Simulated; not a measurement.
## Frequency calculation, with input and output: C₃H₄

- system: C₃H₄
- method: CCSD(T)/cc-pVDZ, RHF

The geometry was optimised with CCSD(T)/cc-pVDZ.

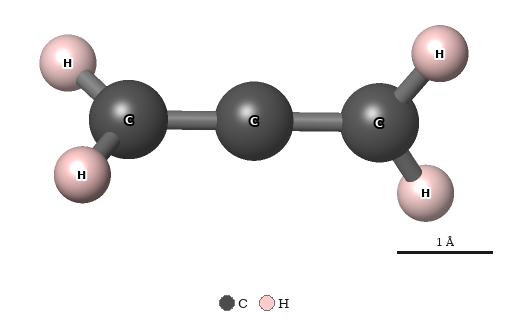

*The input geometry (ball-and-stick view, seen on its broad side).*

Input
```yaml
crystal:
  periodic: [false, false, false]
  atoms:
    - {symbol: C, position_ang: [-1.067304, 0.338607, -0.716773]}
    - {symbol: C, position_ang: [-0.000011, 0.000007, 0.000021]}
    - {symbol: C, position_ang: [1.067302, -0.338612, 0.716777]}
    - {symbol: H, position_ang: [-1.978127, -0.274393, -0.698213]}
    - {symbol: H, position_ang: [-1.063725, 1.239440, -1.344627]}
    - {symbol: H, position_ang: [1.846672, -0.988489, 0.297306]}
    - {symbol: H, position_ang: [1.195194, 0.023420, 1.745508]}
basis:
  gaussian:
    orbitals: cc-pVDZ
correlation:
  method: ccsd_t
accuracy: high
scf:
  omitted_lower_state_checks: [cluster_reference]
phonons:
  temperatures:
    t_min: 298.15
    t_max: 298.15
    t_step: 1
```

Command:
```bash
dft run input.yaml --threads 1 --pin off --max-ram 3480MiB --events-out events.jsonl --progress --plain --runs-dir runs
```

Output
```
Functional definition: HF
  name "HF"
  exchange = exact_x
  correlation = 0
these checks for a lower state are left out or cut short: cluster_reference
1455 factors; integrals over basis functions are off by at most 1.5e-9 eV
mean field evaluation 1: about -3151.3913 eV, gradient 2.1e1 eV
mean field evaluation 2: about -3151.3913 eV, gradient 2.1e1 eV
mean field evaluation 4: about -3152.9555 eV, gradient 1.9e0 eV
mean field evaluation 8: about -3152.9746 eV, gradient 3.7e-5 eV
mean field -3152.97456369 eV, -115.8696780527 hartree, gradient 2.1e-8 eV, S^2 0.000000; 0 other end points of the search recorded, 0 dependent functions left out; unrestricted orbitals would lower it
3 core orbitals not correlated: weight in the atoms' cores, before any rotation towards them, 1.000 or more for the frozen orbitals, at most 0.000 for the correlated occupied ones
reference -3152.97456369 eV, -115.8696780527 hartree; 8, 8 occupied and 51, 51 virtual orbitals, 1455 factors
second order -10.75230967 eV of doubles, -0.00000000 eV of singles
cycle   1  -11.25759466 eV  change   -5.1e-1 eV  update   8.1e-2
cycle   2  -11.61633803 eV  change   -3.6e-1 eV  update   2.9e-2
cycle   3  -11.70025361 eV  change   -8.4e-2 eV  update   1.3e-2
cycle   4  -11.70252331 eV  change   -2.3e-3 eV  update   4.1e-3
cycle   5  -11.70450462 eV  change   -2.0e-3 eV  update   1.4e-3
cycle   6  -11.70468730 eV  change   -1.8e-4 eV  update   4.5e-4
cycle   7  -11.70476715 eV  change   -8.0e-5 eV  update   1.2e-4
cycle   8  -11.70481686 eV  change   -5.0e-5 eV  update   4.6e-5
cycle   9  -11.70480547 eV  change    1.1e-5 eV  update   9.2e-6
cycle  10  -11.70480562 eV  change   -1.4e-7 eV  update   2.2e-6
cycle  11  -11.70480714 eV  change   -1.5e-6 eV  update   8.9e-7
cycle  12  -11.70480732 eV  change   -1.9e-7 eV  update   3.0e-7
cycle  13  -11.70480744 eV  change   -1.1e-7 eV  update   1.2e-7
cycle  14  -11.70480750 eV  change   -6.2e-8 eV  update   5.5e-8
cycle  15  -11.70480754 eV  change   -3.6e-8 eV  update   3.4e-8
cycle  16  -11.70480750 eV  change    4.1e-8 eV  update   2.4e-8
cycle  17  -11.70480685 eV  change    6.4e-7 eV  update   1.2e-7
cycle  18  -11.70480683 eV  change    2.0e-8 eV  update   3.6e-8
cycle  19  -11.70480678 eV  change    5.3e-8 eV  update   1.2e-8
cycle  20  -11.70480677 eV  change    1.0e-8 eV  update   4.5e-9
cycle  21  -11.70480677 eV  change    2.5e-9 eV  update   1.3e-9
cycle  22  -11.70480677 eV  change   2.1e-10 eV  update  5.4e-10
perturbative correction -0.45960097 eV, -0.0168900241 hartree
the calculation of the forces begins
these checks for a lower state are left out or cut short: starts, cluster_reference, orbital_swaps, neighbouring_geometries, increment
1455 factors; integrals over basis functions are off by at most 1.5e-9 eV
mean field evaluation 16: about -3152.9774 eV, gradient 1.4e-1 eV
mean field -3152.97716557 eV, -115.8697736701 hartree, gradient 1.4e-8 eV, S^2 0.000000; 0 other end points of the search recorded, 0 dependent functions left out; unrestricted orbitals would lower it
[... from here on the field's lines of each further geometry are left out, up to the last ...]
3 core orbitals not correlated: weight in the atoms' cores, before any rotation towards them, 1.000 or more for the frozen orbitals, at most 0.000 for the correlated occupied ones
reference -3152.97310779 eV, -115.8696245495 hartree; 8, 8 occupied and 51, 51 virtual orbitals, 1455 factors
second order -10.75339821 eV of doubles, -0.00000000 eV of singles
cycle   1  -11.25859374 eV  change   -5.1e-1 eV  update   8.1e-2
cycle   2  -11.61746719 eV  change   -3.6e-1 eV  update   2.9e-2
cycle   3  -11.70145189 eV  change   -8.4e-2 eV  update   1.3e-2
cycle   4  -11.70373173 eV  change   -2.3e-3 eV  update   4.1e-3
cycle   5  -11.70571795 eV  change   -2.0e-3 eV  update   1.4e-3
cycle   6  -11.70590037 eV  change   -1.8e-4 eV  update   4.5e-4
cycle   7  -11.70598091 eV  change   -8.1e-5 eV  update   1.2e-4
cycle   8  -11.70602996 eV  change   -4.9e-5 eV  update   4.6e-5
cycle   9  -11.70601862 eV  change    1.1e-5 eV  update   9.2e-6
cycle  10  -11.70601898 eV  change   -3.6e-7 eV  update   2.2e-6
cycle  11  -11.70602063 eV  change   -1.7e-6 eV  update   9.0e-7
cycle  12  -11.70602071 eV  change   -7.3e-8 eV  update   3.0e-7
cycle  13  -11.70602091 eV  change   -2.0e-7 eV  update   1.1e-7
cycle  14  -11.70602084 eV  change    7.2e-8 eV  update   4.9e-8
cycle  15  -11.70602082 eV  change    1.5e-8 eV  update   2.8e-8
cycle  16  -11.70601973 eV  change    1.1e-6 eV  update   2.7e-7
cycle  17  -11.70601962 eV  change    1.1e-7 eV  update   1.0e-7
cycle  18  -11.70601947 eV  change    1.5e-7 eV  update   3.5e-8
cycle  19  -11.70601946 eV  change    1.5e-8 eV  update   1.0e-8
cycle  20  -11.70601946 eV  change   4.8e-10 eV  update   4.5e-9
cycle  21  -11.70601946 eV  change  -6.3e-11 eV  update   2.1e-9
cycle  22  -11.70601946 eV  change   -1.9e-9 eV  update  6.7e-10
cycle  23  -11.70601946 eV  change  -6.8e-10 eV  update  2.4e-10
perturbative correction -0.45974820 eV, -0.0168954348 hartree
the calculation of the forces begins
these checks for a lower state are left out or cut short: starts, cluster_reference, orbital_swaps, neighbouring_geometries, increment
1455 factors; integrals over basis functions are off by at most 1.6e-9 eV
mean field -3152.97582401 eV, -115.8697243687 hartree, gradient 1.3e-8 eV, S^2 0.000000; 0 other end points of the search recorded, 0 dependent functions left out; unrestricted orbitals would lower it
3 core orbitals not correlated: weight in the atoms' cores, before any rotation towards them, 1.000 or more for the frozen orbitals, at most 0.000 for the correlated occupied ones
reference -3152.97582401 eV, -115.8697243687 hartree; 8, 8 occupied and 51, 51 virtual orbitals, 1455 factors
second order -10.75122171 eV of doubles, -0.00000000 eV of singles
cycle   1  -11.25659490 eV  change   -5.1e-1 eV  update   8.1e-2
cycle   2  -11.61520837 eV  change   -3.6e-1 eV  update   2.9e-2
cycle   3  -11.69905749 eV  change   -8.4e-2 eV  update   1.3e-2
cycle   4  -11.70131416 eV  change   -2.3e-3 eV  update   4.1e-3
cycle   5  -11.70329289 eV  change   -2.0e-3 eV  update   1.4e-3
cycle   6  -11.70347573 eV  change   -1.8e-4 eV  update   4.5e-4
cycle   7  -11.70355621 eV  change   -8.0e-5 eV  update   1.2e-4
cycle   8  -11.70360573 eV  change   -5.0e-5 eV  update   4.6e-5
cycle   9  -11.70359474 eV  change    1.1e-5 eV  update   9.1e-6
cycle  10  -11.70359500 eV  change   -2.6e-7 eV  update   2.2e-6
cycle  11  -11.70359633 eV  change   -1.3e-6 eV  update   8.9e-7
cycle  12  -11.70359628 eV  change    5.0e-8 eV  update   3.0e-7
cycle  13  -11.70359654 eV  change   -2.6e-7 eV  update   1.1e-7
cycle  14  -11.70359649 eV  change    4.9e-8 eV  update   4.8e-8
cycle  15  -11.70359649 eV  change   -5.0e-9 eV  update   3.0e-8
cycle  16  -11.70359588 eV  change    6.1e-7 eV  update   1.6e-7
cycle  17  -11.70359584 eV  change    4.3e-8 eV  update   5.0e-8
cycle  18  -11.70359576 eV  change    7.5e-8 eV  update   1.7e-8
cycle  19  -11.70359575 eV  change    1.6e-8 eV  update   5.7e-9
cycle  20  -11.70359574 eV  change    2.8e-9 eV  update   1.9e-9
cycle  21  -11.70359574 eV  change   5.2e-10 eV  update  7.8e-10
perturbative correction -0.45945443 eV, -0.0168846389 hartree
the calculation of the forces begins
Total energy: -3165.13897143 eV, -116.3167117917 hartree
Atom 0 at    -1.067304     0.338607    -0.716773 Å, force     0.000138    -0.000004     0.000129 eV/Å
Atom 1 at    -0.000011     0.000007     0.000021 Å, force     0.000048    -0.000039    -0.000047 eV/Å
Atom 2 at     1.067302    -0.338612     0.716777 Å, force    -0.000166     0.000045    -0.000130 eV/Å
Atom 3 at    -1.978127    -0.274393    -0.698213 Å, force    -0.000074    -0.000046     0.000006 eV/Å
Atom 4 at    -1.063725     1.239440    -1.344627 Å, force    -0.000007     0.000052    -0.000042 eV/Å
Atom 5 at     1.846672    -0.988489     0.297306 Å, force     0.000064    -0.000041    -0.000006 eV/Å
Atom 6 at     1.195194     0.023420     1.745508 Å, force    -0.000005     0.000032     0.000090 eV/Å
Dipole moment:     0.000002    -0.000001    -0.000004 e Å
Vibrations: 339.53 339.54 831.81 831.81 852.93 1012.36 1012.36 1075.78 1425.03 1477.46 2011.05 3145.93 3146.94 3240.10 3240.10 cm⁻¹, zero-point energy 1.486739 eV
Checks for a lower state left out: cluster_reference
```

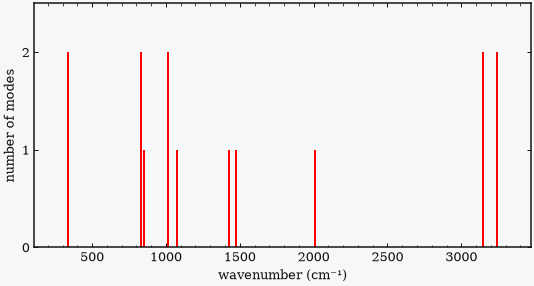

*Harmonic vibrational wavenumbers from the force constants; neighbouring modes closer than 13 cm⁻¹ are counted in one stick.*

15 modes from 340 to 3240 cm⁻¹, none imaginary.

Results in brief

| quantity | value |
| --- | --- |
| outcome | converged |
| total energy | −116.316712 hartree |
| SCF energy | −115.869678 hartree |
| MP2 energy | −116.264818 hartree |
| CCSD energy | −116.299822 hartree |
| correlation energy | −0.447034 hartree |
| (T) correction | −0.016890 hartree |
| basis functions | 62 |
| largest force | 0.000 eV/Å |
| T1 diagnostic | 0.012 |
| SCF solution under orbital rotations | stable within restricted orbitals |
| zero-point energy | 0.054637 hartree |
| wavenumbers, lowest and highest | 340 and 3240 cm⁻¹ |
| hardware | 1 thread of Arm Neoverse V1, 24 GiB of memory available, shared host |
| wall time | 10 min |
| peak memory | 0.38 GiB |
